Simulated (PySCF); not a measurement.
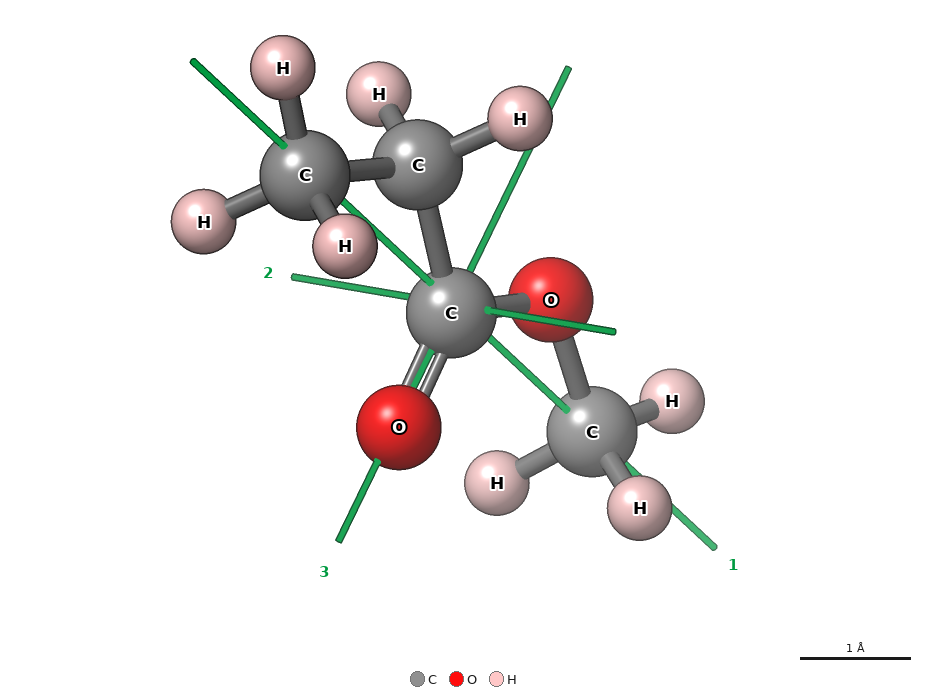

The three principal axes of inertia are drawn and numbered. Distant atoms are faded towards the background colour. Computed geometry: GFN2-xTB optimisation. No frequency run is at hand to confirm it as a minimum. Masses are those of the most abundant isotopes; constants are for the rigid equilibrium geometry.

Q: Which line is the a axis (least moment of inertia), which b and which c?

A: a is line 1, b is line 3, c is line 2; the moments are 52.7, 234, 277 u Å².

Q: Classify the rotor and give the rotational constants (cm⁻¹).

A: An asymmetric top (Cs): A = 0.320, B = 0.0721, C = 0.0609 cm⁻¹. Ray's parameter κ is −0.91, close to the prolate limit.

Timing: the TDDFT PBE0/def2-SVPD run behind this (14 atoms in its input) needed 27 s on one thread (processor not recorded).
